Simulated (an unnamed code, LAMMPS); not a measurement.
# How settings change the result for glassy 43SiO2-29B2O3-14K2O-14Al2O3 (mol %) (81 atoms), part 3 of 3

Aim: see how far forces, energy, pressure and gap of glassy 43SiO2-29B2O3-14K2O-14Al2O3 (mol %) (81 atoms) move when the settings change, and what each change costs. A setting counts as converged where the r.m.s. difference of forces stays under 1 % of the r.m.s. force.

unnamed code; Kohn-Sham DFT, PBE, PAW (set soft_2), plane waves.

The cell: 9 Si, 12 B, 6 K, 6 Al and 48 O. The quench rate of 10 K/ps far exceeds what a furnace or splat quench reaches. The network of bonds at the start is that of the classical potential that made the cell. Only the Γ point is sampled in the main run, in a cell whose shortest periodic width is 10 Å.

So far. Step 7 (Cutoff 600 eV): Forces differ from the reference by 0.84 meV/Å r.m.s., 0.081 % of their size, well within a tolerance of 1 %; the energy by -3.8 meV/atom. Step 8 (With basis.ecutwfc = "600 eV" and …): Forces differ from the reference by 9.7 meV/Å r.m.s., 0.94 % of their size; the pressure by -1.4 GPa.

### Step 10. What the reference run shows

The comparisons rest on this run, so its electronic structure is set out here.

Neighbours are counted within 1.83 Å (O-B), 2.12 Å (O-Si), 2.23 Å (O-Al), 3.58 Å (O-K), cutoffs set anew for this text.

Length of the force by element and coordination:

| element | coordination | atoms | mean length of the force (eV/Å) | spread | least | most |
| --- | --- | --- | --- | --- | --- | --- |
| Al | all | 6 | 1.79 | 0.963 | 0.620 | 3.10 |
| B | all | 12 | 1.94 | 0.920 | 0.397 | 3.83 |
| B | 3 | 10 | 2.07 | 0.948 | 0.397 | 3.83 |
| B | 4 | 2 | 1.24 | 0.0486 | 1.20 | 1.29 |
| K | all | 6 | 1.15 | 0.435 | 0.471 | 1.71 |
| K | 7 | 3 | 1.23 | 0.418 | 0.691 | 1.71 |
| K | 8 | 1 | 1.51 | 0 | 1.51 | 1.51 |
| K | 9 | 1 | 1.20 | 0 | 1.20 | 1.20 |
| K | 10 | 1 | 0.471 | 0 | 0.471 | 0.471 |
| O | all | 48 | 1.54 | 0.587 | 0.451 | 2.84 |
| O | 2 | 12 | 1.33 | 0.477 | 0.668 | 2.56 |
| O | 3 | 24 | 1.67 | 0.551 | 0.619 | 2.84 |
| O | 4 | 10 | 1.46 | 0.680 | 0.451 | 2.79 |
| O | 5 | 2 | 1.71 | 0.650 | 1.06 | 2.36 |
| Si | all | 9 | 2.06 | 0.587 | 1.33 | 3.03 |

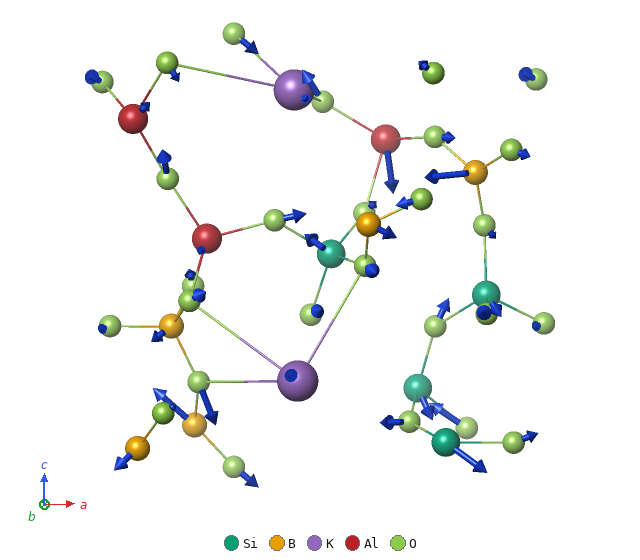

Forces as arrows; the longest in the cell is 3.83 eV/Å. Drawn is a slice 5 Å thick, seen along the normal of the ac plane. Bonds to atoms that aren't drawn are left out.

Löwdin charges by element and coordination (they lack the spilled electrons, 0.051 e an atom on average):

| element | coordination | atoms | mean charge (e) | spread | least | most |
| --- | --- | --- | --- | --- | --- | --- |
| Al | all | 6 | 1.34 | 0.041 | 1.29 | 1.40 |
| B | all | 12 | 0.611 | 0.0199 | 0.573 | 0.644 |
| B | 3 | 10 | 0.617 | 0.0162 | 0.596 | 0.644 |
| B | 4 | 2 | 0.582 | 0.0086 | 0.573 | 0.591 |
| K | all | 6 | 0.900 | 0.0118 | 0.880 | 0.918 |
| K | 7 | 3 | 0.904 | 0.0099 | 0.896 | 0.918 |
| K | 8 | 1 | 0.91 | 0 | 0.91 | 0.91 |
| K | 9 | 1 | 0.880 | 0 | 0.880 | 0.880 |
| K | 10 | 1 | 0.900 | 0 | 0.900 | 0.900 |
| O | all | 48 | -0.674 | 0.120 | -0.890 | -0.453 |
| O | 2 | 12 | -0.680 | 0.102 | -0.831 | -0.555 |
| O | 3 | 24 | -0.661 | 0.132 | -0.866 | -0.453 |
| O | 4 | 10 | -0.696 | 0.117 | -0.890 | -0.463 |
| O | 5 | 2 | -0.686 | 0.0261 | -0.712 | -0.660 |
| Si | all | 9 | 1.75 | 0.0222 | 1.72 | 1.79 |

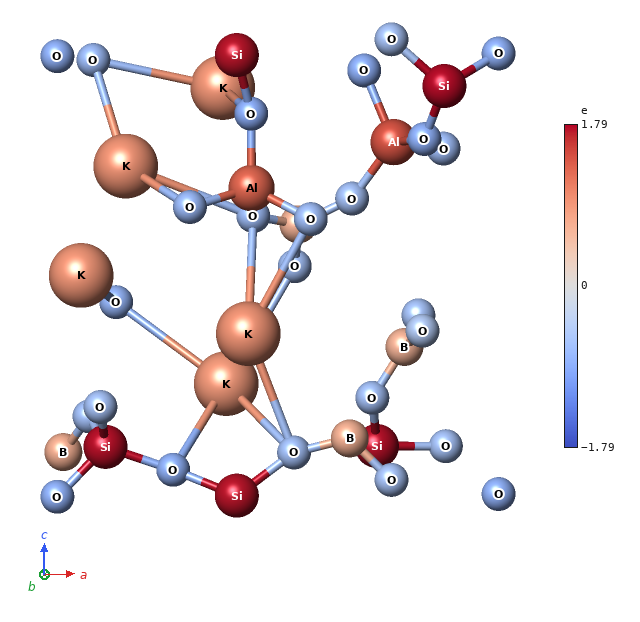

Atoms coloured by Löwdin charge. Drawn is a slice 5 Å thick, seen along the normal of the ac plane. Bonds to atoms that aren't drawn are left out.

Bader charges by element and coordination:

| element | coordination | atoms | mean Bader charge (e) | spread | least | most |
| --- | --- | --- | --- | --- | --- | --- |
| Al | all | 6 | 2.54 | 0.0096 | 2.52 | 2.55 |
| B | all | 12 | 2.36 | 0.0138 | 2.34 | 2.40 |
| B | 3 | 10 | 2.36 | 0.0084 | 2.34 | 2.38 |
| B | 4 | 2 | 2.39 | 0.0068 | 2.38 | 2.40 |
| K | all | 6 | 0.883 | 0.014 | 0.856 | 0.900 |
| K | 7 | 3 | 0.877 | 0.0155 | 0.856 | 0.894 |
| K | 8 | 1 | 0.88 | 0 | 0.88 | 0.88 |
| K | 9 | 1 | 0.900 | 0 | 0.900 | 0.900 |
| K | 10 | 1 | 0.889 | 0 | 0.889 | 0.889 |
| O | all | 48 | -1.63 | 0.0271 | -1.70 | -1.57 |
| O | 2 | 12 | -1.63 | 0.0174 | -1.65 | -1.60 |
| O | 3 | 24 | -1.63 | 0.0299 | -1.67 | -1.57 |
| O | 4 | 10 | -1.64 | 0.0267 | -1.70 | -1.60 |
| O | 5 | 2 | -1.65 | 0.0022 | -1.66 | -1.65 |
| Si | all | 9 | 3.28 | 0.0108 | 3.26 | 3.30 |

Density of states as counts of states in windows of 1 eV (from the Fermi level), total and the larger projections:

| from (eV) | to (eV) | total | O p | B p |
| --- | --- | --- | --- | --- |
| -10 | -9 | 16.1 | 11.6 | 0.9 |
| -9 | -8 | 25.5 | 18.6 | 2.5 |
| -8 | -7 | 25.9 | 19.1 | 2.9 |
| -7 | -6 | 25.3 | 19.3 | 2.9 |
| -6 | -5 | 36.4 | 30.8 | 1.6 |
| -5 | -4 | 47.2 | 42.9 | 1.0 |
| -4 | -3 | 50.6 | 47.5 | 0.6 |
| -3 | -2 | 34.3 | 32.8 | 0.3 |
| -2 | -1 | 8.7 | 8.4 | 0.1 |
| -1 | 1 | 0.0 | 0.0 | 0.0 |
| 1 | 2 | 2.0 | 0.1 | 0.0 |
| 2 | 3 | 4.1 | 0.3 | 0.1 |
| 3 | 4 | 18.9 | 1.5 | 2.6 |
| 4 | 5 | 30.7 | 3.4 | 7.6 |

The curve was stored every 0.100 eV, coarse against its broadening of 0.08 eV, so these counts are rough.

Between -26 and -10 eV lie 150 more states.

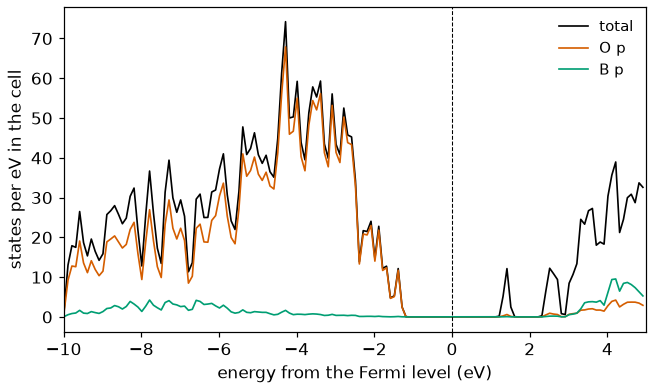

Total and projected density of states, with the broadening of the input.

The levels nearest the highest filled one (over half full), pooled over k-points and spins:

| level less the highest filled one (eV) | occupation |
| --- | --- |
| -0.718 | 2 |
| -0.665 | 2 |
| -0.509 | 2 |
| -0.451 | 2 |
| -0.276 | 2 |
| 0 | 2 |
| 2.80 | 0 |
| 3.89 | 0 |
| 4.07 | 0 |
| 4.47 | 0 |
| 4.67 | 0 |
| 4.71 | 0 |

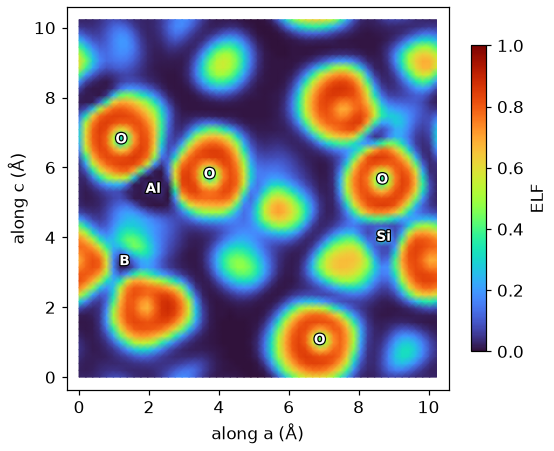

ELF in the ac plane at fractional y = 0.795, with atoms of Si and B and Al and O within 0.2 Å of it. It is the smooth field of the valence electrons, not physical close to the nuclei.

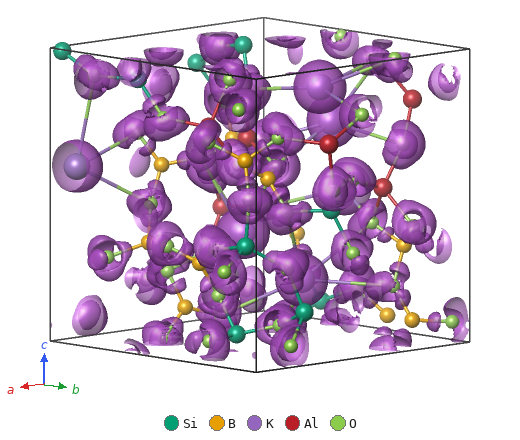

Surface of ELF = 0.81. Bonds to atoms that aren't drawn are left out.

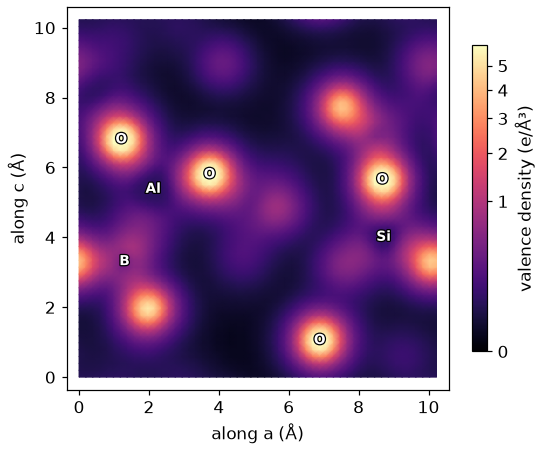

Valence density in the ac plane at fractional y = 0.795, with atoms of Si and B and Al and O within 0.2 Å of it. It is the smooth field of the valence electrons, not physical close to the nuclei. The colour scale is stretched toward low values.

Mean Löwdin charges: Al +1.34, B +0.61, K +0.90, O -0.67, Si +1.75 e (they miss 0.96 % of the electrons, so they add up to more than the cell's charge). Mean Bader charges: Al +2.54, B +2.36, K +0.88, O -1.63, Si +3.28 e.

### Step 11. Distances and neighbours

These statistics describe the geometry on which the runs were made.

Density 2.40 g/cm³, 13.21 Å³ an atom.

g(r), total and by pair (bins of 0.2 Å):

| r (Å) | total | O-O | O-B | O-Si | O-Al | O-K | B-B |
| --- | --- | --- | --- | --- | --- | --- | --- |
| 1.30 | 1.38 | 0.00 | 7.80 | 0.00 | 0.00 | 0.00 | 0.00 |
| 1.50 | 1.22 | 0.00 | 6.37 | 0.80 | 0.00 | 0.00 | 0.00 |
| 1.70 | 2.40 | 0.00 | 0.00 | 12.36 | 8.88 | 0.00 | 0.00 |
| 1.90 | 0.23 | 0.00 | 0.00 | 0.00 | 2.64 | 0.00 | 0.00 |
| 2.10 | 0.00 | 0.00 | 0.00 | 0.00 | 0.00 | 0.00 | 0.00 |
| 2.30 | 0.56 | 1.46 | 0.14 | 0.00 | 0.00 | 0.00 | 0.00 |
| 2.50 | 0.73 | 1.85 | 0.11 | 0.00 | 0.00 | 0.00 | 0.00 |
| 2.70 | 1.25 | 2.54 | 0.19 | 0.00 | 0.21 | 0.80 | 3.21 |
| 2.90 | 0.89 | 1.50 | 0.36 | 0.00 | 0.00 | 0.86 | 0.71 |
| 3.10 | 1.05 | 1.08 | 1.01 | 0.61 | 0.63 | 1.98 | 0.00 |
| 3.30 | 0.99 | 0.68 | 1.22 | 0.53 | 0.93 | 1.91 | 2.73 |
| 3.50 | 1.03 | 0.66 | 1.76 | 1.04 | 1.31 | 1.48 | 0.00 |
| 3.70 | 1.20 | 0.73 | 1.62 | 2.18 | 1.18 | 0.87 | 0.85 |
| 3.90 | 1.18 | 0.75 | 1.46 | 1.64 | 1.36 | 0.98 | 1.16 |
| 4.10 | 1.29 | 0.72 | 1.50 | 1.88 | 1.49 | 1.06 | 1.07 |
| 4.30 | 0.97 | 0.76 | 0.72 | 1.69 | 1.28 | 1.04 | 0.94 |
| 4.50 | 0.90 | 0.94 | 0.65 | 0.83 | 1.23 | 0.94 | 1.44 |
| 4.70 | 0.97 | 1.34 | 0.74 | 0.58 | 0.40 | 1.00 | 1.33 |
| 4.90 | 0.89 | 1.12 | 0.78 | 0.58 | 0.62 | 0.81 | 0.74 |

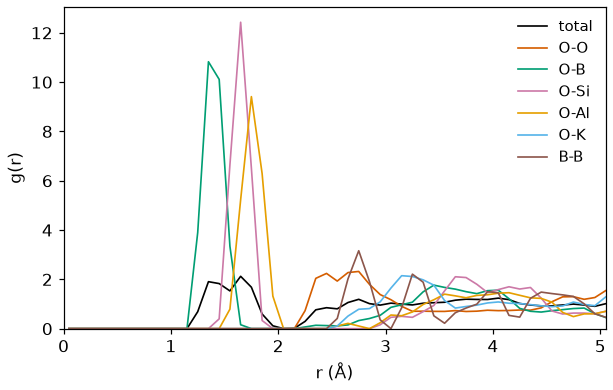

Pair distribution functions, lightly smoothed.

Bonds by pair of elements; cutoffs follow the first minimum of g(r), held within bounds set by covalent radii, and pairs that aren't listed don't count as bonded (cutoffs were set anew for this text, so counts can differ from the run's own analysis):

| pair A-B | cutoff (Å) | bonds | mean length (Å) | spread (Å) | shortest (Å) | B about A | A about B |
| --- | --- | --- | --- | --- | --- | --- | --- |
| O-B | 1.83 | 38 | 1.41 | 0.04 | 1.36 | 0.792 | 3.17 |
| O-Si | 2.12 | 36 | 1.64 | 0.031 | 1.58 | 0.75 | 4 |
| O-Al | 2.23 | 24 | 1.75 | 0.05 | 1.66 | 0.5 | 4 |
| O-K | 3.58 | 48 | 3.20 | 0.228 | 2.63 | 1 | 8 |

How many atoms have how many bonded neighbours:

| element | mean | 2 | 3 | 4 | 5 | 7 | 8 | 9 | 10 |
| --- | --- | --- | --- | --- | --- | --- | --- | --- | --- |
| Al | 4 | 0 | 0 | 6 | 0 | 0 | 0 | 0 | 0 |
| B | 3.17 | 0 | 10 | 2 | 0 | 0 | 0 | 0 | 0 |
| K | 8 | 0 | 0 | 0 | 0 | 3 | 1 | 1 | 1 |
| O | 3.04 | 12 | 24 | 10 | 2 | 0 | 0 | 0 | 0 |
| Si | 4 | 0 | 0 | 9 | 0 | 0 | 0 | 0 | 0 |

Oxygen atoms by the number of network formers (Si, P, Ge, B, Al, As, Ga) bound to them:

| network formers bound to O | O atoms | per cent |
| --- | --- | --- |
| 0 | 0 | 0 |
| 1 | 0 | 0 |
| 2 | 46 | 95.8 |
| 3 | 2 | 4.2 |

Network units: each former by its oxygen neighbours and how many of them bridge to another former:

| former | O neighbours | bridging O | atoms |
| --- | --- | --- | --- |
| Si | 4 | 4 | 9 |
| B | 3 | 3 | 10 |
| B | 4 | 4 | 2 |
| Al | 4 | 4 | 6 |

Rings of the network by King's shortest-path rule, up to 12 atoms, one path for each pair of neighbours; H, halogens, alkali and alkaline-earth atoms are left out, and the last column divides by all other atoms, bonded or not:

| ring size (atoms) | rings | per network atom |
| --- | --- | --- |
| 4 | 1 | 0.013 |
| 8 | 4 | 0.053 |
| 10 | 12 | 0.16 |
| 12 | 7 | 0.093 |

Counting bonds as in the table, all Al atoms have 4, 83 % of B atoms have 3, 50 % of K atoms have 7 and 50 % of O atoms have 3 bonded neighbours. 96 % of the oxygens bridge two formers (Si, B and Al) and 0 % are non-bridging; 4 % join three. The commonest B unit has 3 oxygens, 3 of them shared with other formers (10 of 12 atoms). Rings of 10 atoms are the most common (50 % of those counted); sizes run from 4 to 12, where the search stops.

Local excerpt of 13 atoms (numbers count through the whole input) about O38, which has 5 bonded neighbours where the commonest count for O is 3; x, y, z are measured from there.

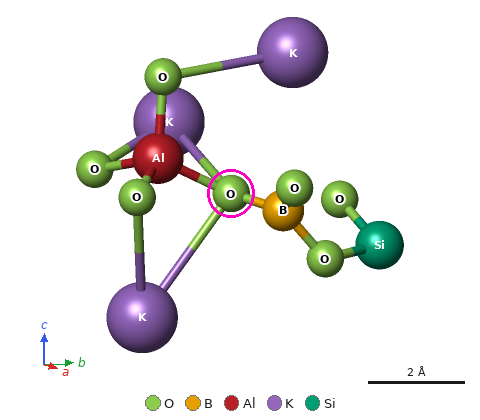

The atoms of the table, within 3.4 Å (arrows a, b, c point along x, y, z); some may hide others; the central atom is ringed.

| atom | x | y | z | distance (Å) | bonds | Löwdin charge (e) | Fx | Fy | Fz (eV/Å) |
| --- | --- | --- | --- | --- | --- | --- | --- | --- | --- |
| O38 | 0.00 | 0.00 | 0.00 | 0.00 | 5 | -0.66 | -1.01 | -0.21 | 0.24 |
| B11 | 1.10 | 0.76 | -0.27 | 1.36 | 3 | 0.62 | 1.35 | 0.14 | -0.67 |
| Al31 | -0.15 | -1.58 | 0.78 | 1.77 | 4 | 1.29 | 2.16 | -1.43 | -0.32 |
| O46 | 1.08 | 1.70 | -1.32 | 2.41 | 3 | -0.62 | 0.46 | -1.75 | -0.26 |
| O64 | 2.33 | 0.57 | 0.34 | 2.42 | 2 | -0.60 | -1.22 | -0.22 | -0.28 |
| O75 | 1.16 | -2.51 | 0.14 | 2.77 | 3 | -0.66 | -0.66 | 0.09 | -0.44 |
| O35 | -0.15 | -1.46 | 2.50 | 2.90 | 4 | -0.86 | -0.69 | 1.03 | 1.36 |
| O67 | -0.98 | 2.76 | -0.33 | 2.95 | 3 | -0.87 | 1.59 | -0.26 | 0.36 |
| O72 | -1.64 | -2.45 | 0.43 | 2.98 | 5 | -0.71 | -1.17 | 2.04 | -0.21 |
| K23 | -0.25 | -1.89 | -2.57 | 3.20 | 8 | 0.91 | 0.67 | -1.28 | 0.43 |
| K22 | -2.98 | -0.31 | 1.20 | 3.23 | 7 | 0.92 | 0.12 | -0.15 | 1.29 |
| K26 | -0.60 | 1.58 | 2.85 | 3.31 | 7 | 0.90 | 0.42 | 0.42 | -0.34 |
| Si1 | 0.38 | 3.16 | -1.17 | 3.39 | 4 | 1.72 | -1.23 | 1.45 | 0.87 |

The column of bonds counts only the pairs O-B within 1.83 Å, O-Si within 2.12 Å, O-Al within 2.23 Å, O-K within 3.58 Å; other neighbours, such as metal atoms beside each other in a compound, aren't counted, and periodic images can show an atom twice.

### Step 12. What came out

```json
{"free energy per atom": "-584.7071 eV/atom", "pressure": "-1.103 GPa", "r.m.s. force component": "1.036 eV/Å", "gap (highest filled to lowest empty level)": "2.8 eV", "wall time of the 6 DFT runs": "8 min"}
```

Tightening the reference moves its forces by 0.081 % with a cutoff of 600 eV and 0.55 % with the k-mesh 2×2×2, within the tolerance. Of the other numerical variants, support functions low (0.100 %) stays within 1 % of the reference. The change to own harder PAW set (930 eV) moves the forces by 5.7 meV/Å r.m.s. (0.55 %). Left aside here: basis.ecutwfc = "600 eV" and hamiltonian.dispersion = "d3bjatm" (9.7 meV/Å). Differences between support functions and plane waves include what basis error the plane-wave run still has.

Between filled and empty levels lie 2.80 eV (at Γ alone); a semilocal functional tends to put such gaps too low. In a disordered cell it changes from sample to sample, and tail or defect levels can set it. Counting bonds as in the table, all Al atoms have 4, 83 % of B atoms have 3, 50 % of K atoms have 7 and 50 % of O atoms have 3 bonded neighbours. 96 % of the oxygens bridge two formers (Si, B and Al) and 0 % are non-bridging; 4 % join three.

**Limits.** The force components of 1.0 eV/Å r.m.s. come partly from thermal motion and partly from the difference between the classical potential and DFT. The pressure of a single frame lacks the kinetic term.

Measured cost of this study's runs, whether or not they are used above (K2Al2Si3B4O16, 81 atoms), on shared hosts:

| program | run | level | k-mesh | cutoff | hardware | wall time |
| --- | --- | --- | --- | --- | --- | --- |
| unnamed code | SCF and DOS | PBE | 1×1×1 | 420 eV | 4 threads of Arm Neoverse V2 | 3 min |
| unnamed code | SCF and DOS | PBE | 1×1×1 | 930 eV | 4 threads of Arm Neoverse V2 | 45 s |
| unnamed code | SCF and DOS | PBE, low-accuracy support functions | 1×1×1 | 420 eV | 4 threads of Arm Neoverse V2 | 1.9 min |
| unnamed code | SCF and DOS | PBE | 2×2×2 | 420 eV | 4 threads of Arm Neoverse V2 | 1.7 min |
| unnamed code | SCF and DOS | PBE | 1×1×1 | 600 eV | 4 threads of Arm Neoverse V2 | 20 s |
| unnamed code | SCF and DOS | PBE+D3(BJ) | 1×1×1 | 600 eV | 4 threads of Arm Neoverse V2 | 20 s |

[Logs are printed without paths, hosts, clocks, repeated set-up lines and the standing remarks that a program may print on its own settings, such as how far it seeks lower states.]

[Hosts, paths, dates, database ids (printed as entryN), source tags and the programs' standing remarks are cut or masked in the printed files.]
